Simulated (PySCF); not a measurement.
Run report: C3H8OSSi, geometry relaxation

System: C3H8OSSi.
Method: B3LYP-D3(BJ)/def2-SVP geometry optimisation from the GFN2-xTB point and Hessian, gas phase (PySCF 2.14.0).

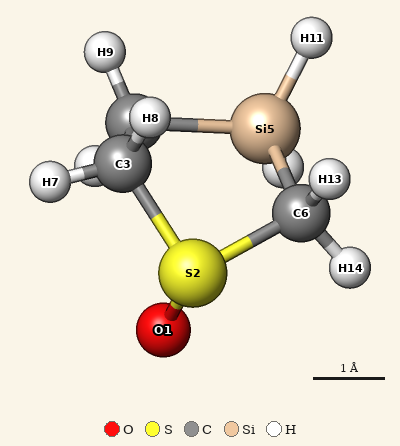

**Figure 1.** The starting structure (ball-and-stick view, seen at a tilt; atoms are numbered from 1 in the order of the input).

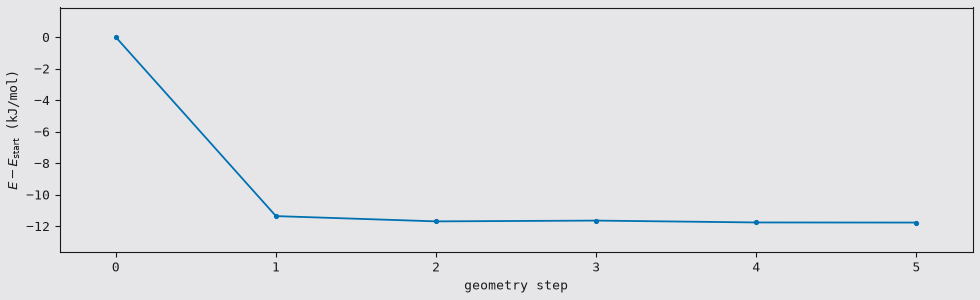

**Figure 2.** Progress of the relaxation, step by step (steps are counted from 0).

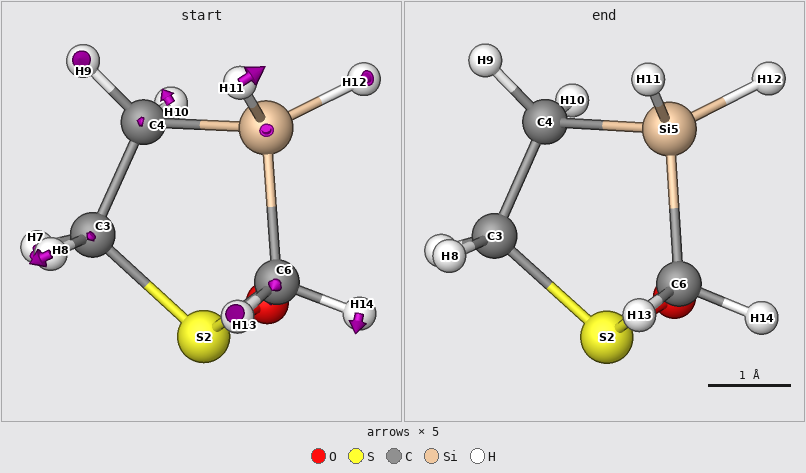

**Figure 3.** Before (left) and after (right) the relaxation, at one scale (ball-and-stick view, seen at a tilt). The pink arrows give the displacements, magnified 5 times. After 5 geometry steps the energy has fallen by 11.8 kJ/mol. Largest force component: 2.3 eV/Å at the start, 0.005 eV/Å at the end. The atom that moves furthest after the best rigid fit is O1 (0.083 Å). Largest moves by element: O 0.083 Å, H 0.077 Å, Si 0.034 Å, C 0.034 Å, S 0.009 Å. Among the contacts that change: O1–S2 1.464 → 1.515 Å, Si5–H11 1.467 → 1.493 Å, Si5–H12 1.459 → 1.485 Å, C3–C4 1.517 → 1.531 Å. Among the angles that change: H11–Si5–H12 112.5° → 108.8°, S2–C6–H13 106.4° → 109.3°. (Atoms are counted from 1 in the order of the input.)

These pictures come from the run below.

The input:
```
{"job": {"xc": "B3LYP", "basis": "def2-SVP", "kind": "refine"}, "charge": 0, "multiplicity": 1}
O     -0.452233     0.905005     2.103810
S     -1.227307     0.895641     0.861521
C     -1.150643    -0.847857     0.237088
C      0.306765    -1.265994     0.177963
Si     1.273594     0.175076    -0.614633
C     -0.078715     1.503340    -0.445145
H     -1.738774    -1.463735     0.917042
H     -1.624587    -0.838583    -0.743061
H      0.410697    -2.214684    -0.348254
H      0.659977    -1.423480     1.197830
H      1.540126    -0.069715    -2.036188
H      2.480395     0.526927     0.126831
H     -0.679128     1.643420    -1.340400
H      0.279155     2.474165    -0.116571
```

The first line tells a small driver script what to run in PySCF; the rest is the geometry in Å.

Launched with:
```bash
OMP_NUM_THREADS=1 python <driver script> task.json out
```

Log:
```
step      E/eV     max force
  0    -23992.08552   2.7272
  1    -23992.20323   0.3494
  2    -23992.20670   0.0639
  3    -23992.20618   0.0643
  4    -23992.20741   0.0276
  5    -23992.20748   0.0055
```

Trajectory as extended XYZ (Å, eV, eV/Å), 6 frames, from step=0 to step=5:
```
14
Properties=species:S:1:pos:R:3:forces:R:3 step=0 energy=-23992.08552
O    -0.4522    0.9050    2.1038    1.4320   0.0090   2.3210
S    -1.2273    0.8956    0.8615   -1.5220   0.1110  -1.8750
C    -1.1506   -0.8479    0.2371    0.2020   0.2060  -0.0860
C     0.3068   -1.2660    0.1780    0.1900   0.1080  -0.0090
Si    1.2736    0.1751   -0.6146   -0.6940  -0.1790   0.3050
C    -0.0787    1.5033   -0.4451    0.0430  -0.3150   0.0240
H    -1.7388   -1.4637    0.9170   -0.2980  -0.0910   0.2580
H    -1.6246   -0.8386   -0.7431   -0.2950  -0.0510  -0.4110
H     0.4107   -2.2147   -0.3483    0.1030  -0.3140  -0.2450
H     0.6600   -1.4235    1.1978    0.2020  -0.0050   0.3030
H     1.5401   -0.0697   -2.0362    0.2280  -0.0580  -0.4280
H     2.4804    0.5269    0.1268    0.5010   0.0940   0.1340
H    -0.6791    1.6434   -1.3404   -0.1730   0.0550  -0.5400
H     0.2792    2.4742   -0.1166    0.0790   0.4300   0.2470
14
Properties=species:S:1:pos:R:3:forces:R:3 step=1 energy=-23992.20323
O    -0.3671    0.9001    2.1143    0.2120  -0.0080   0.2690
S    -1.2241    0.9016    0.8743   -0.2630   0.0310  -0.2280
C    -1.1659   -0.8462    0.2443   -0.0650  -0.0250   0.0110
C     0.2957   -1.2803    0.1706    0.0850  -0.0180   0.0200
Si    1.2632    0.1806   -0.5830   -0.0230  -0.0470  -0.0490
C    -0.1052    1.5063   -0.4653    0.0330   0.0230   0.0120
H    -1.7654   -1.4385    0.9510   -0.0250   0.0000   0.0260
H    -1.6702   -0.8491   -0.7339   -0.0540  -0.0010  -0.0590
H     0.4008   -2.2151   -0.3985    0.0210  -0.0240  -0.0570
H     0.6661   -1.4668    1.1876    0.0450   0.0140   0.0500
H     1.6335   -0.0452   -2.0100   -0.0350  -0.0190  -0.0370
H     2.4969    0.5351    0.1538    0.0690   0.0240   0.0890
H    -0.6891    1.6192   -1.3908   -0.0220  -0.0110  -0.0870
H     0.2303    2.4978   -0.1365    0.0230   0.0610   0.0400
14
Properties=species:S:1:pos:R:3:forces:R:3 step=2 energy=-23992.20670
O    -0.3341    0.9013    2.1019   -0.0490   0.0000  -0.0410
S    -1.2209    0.9048    0.8714    0.0310   0.0020   0.0370
C    -1.1708   -0.8496    0.2488   -0.0280  -0.0080  -0.0080
C     0.2951   -1.2844    0.1644    0.0080  -0.0280   0.0030
Si    1.2649    0.1848   -0.5728   -0.0260  -0.0060   0.0220
C    -0.1076    1.5126   -0.4753   -0.0140  -0.0080  -0.0120
H    -1.7641   -1.4316    0.9713    0.0130   0.0080  -0.0140
H    -1.6902   -0.8612   -0.7248    0.0130   0.0010   0.0220
H     0.3995   -2.2078   -0.4287   -0.0020   0.0430   0.0210
H     0.6739   -1.4865    1.1775   -0.0040   0.0080  -0.0220
H     1.6329   -0.0457   -2.0013    0.0290   0.0100   0.0100
H     2.4827    0.5405    0.2006    0.0120  -0.0060  -0.0390
H    -0.6828    1.6142   -1.4115    0.0140  -0.0040   0.0270
H     0.2208    2.5082   -0.1438    0.0050  -0.0120  -0.0050
14
Properties=species:S:1:pos:R:3:forces:R:3 step=3 energy=-23992.20618
O    -0.4087    0.8999    2.1119    0.0010   0.0050   0.0300
S    -1.2488    0.8985    0.8517    0.0460  -0.0120   0.0010
C    -1.1685   -0.8585    0.2377    0.0290   0.0250  -0.0190
C     0.3042   -1.2769    0.1826   -0.0330   0.0310  -0.0110
Si    1.2606    0.1774   -0.5941   -0.0050   0.0040   0.0640
C    -0.0941    1.5187   -0.4565   -0.0260   0.0110  -0.0420
H    -1.7663   -1.4419    0.9546   -0.0030   0.0030  -0.0050
H    -1.6708   -0.8810   -0.7441    0.0080  -0.0080   0.0040
H     0.4278   -2.2151   -0.3782    0.0030  -0.0330  -0.0100
H     0.6748   -1.4379    1.2048   -0.0010  -0.0050   0.0200
H     1.5747   -0.0623   -2.0317    0.0190  -0.0030  -0.0330
H     2.5190    0.5194    0.1217   -0.0290  -0.0010  -0.0130
H    -0.6533    1.6633   -1.3967    0.0130   0.0080   0.0240
H     0.2488    2.4960   -0.0860   -0.0210  -0.0240  -0.0100
14
Properties=species:S:1:pos:R:3:forces:R:3 step=4 energy=-23992.20741
O    -0.3704    0.8982    2.1106    0.0130   0.0020   0.0160
S    -1.2327    0.9014    0.8655   -0.0190   0.0000  -0.0200
C    -1.1700   -0.8522    0.2426    0.0080   0.0020   0.0050
C     0.2983   -1.2804    0.1742    0.0010   0.0040  -0.0020
Si    1.2619    0.1801   -0.5833    0.0060   0.0030  -0.0110
C    -0.1026    1.5133   -0.4659    0.0090  -0.0080   0.0130
H    -1.7674   -1.4366    0.9588   -0.0040  -0.0040   0.0040
H    -1.6785   -0.8661   -0.7355   -0.0050   0.0000  -0.0090
H     0.4123   -2.2120   -0.4007    0.0010  -0.0100  -0.0050
H     0.6719   -1.4603    1.1924    0.0030  -0.0020   0.0090
H     1.6136   -0.0521   -2.0157   -0.0090  -0.0040  -0.0010
H     2.5021    0.5314    0.1543    0.0030   0.0020   0.0160
H    -0.6733    1.6349   -1.4006   -0.0100   0.0010  -0.0180
H     0.2341    2.5000   -0.1190    0.0040   0.0130   0.0040
14
Properties=species:S:1:pos:R:3:forces:R:3 step=5 energy=-23992.20748
O    -0.3692    0.9004    2.1097    0.0000  -0.0010   0.0010
S    -1.2324    0.9019    0.8647   -0.0040   0.0000  -0.0020
C    -1.1694   -0.8523    0.2435   -0.0050  -0.0020  -0.0010
C     0.2987   -1.2812    0.1731    0.0010   0.0000   0.0020
Si    1.2624    0.1807   -0.5825   -0.0030  -0.0020   0.0000
C    -0.1024    1.5139   -0.4666    0.0000  -0.0010  -0.0010
H    -1.7661   -1.4361    0.9609    0.0000   0.0010  -0.0010
H    -1.6794   -0.8669   -0.7343    0.0010   0.0000   0.0000
H     0.4115   -2.2119   -0.4043    0.0010   0.0030   0.0020
H     0.6733   -1.4639    1.1907   -0.0010   0.0010   0.0000
H     1.6118   -0.0527   -2.0152    0.0050   0.0010   0.0010
H     2.4999    0.5316    0.1604    0.0040   0.0010  -0.0010
H    -0.6728    1.6347   -1.4024    0.0010  -0.0010  -0.0010
H     0.2334    2.5014   -0.1198    0.0010   0.0000   0.0000
```

Results in brief:

- outcome: converged
- total energy: −881.697370 hartree
- hardware: 1 CPU thread, shared host
- wall time: 57 s
- peak memory: 0.58 GiB

Hardware: one thread of AMD EPYC 7R13. The machine was shared with other jobs.
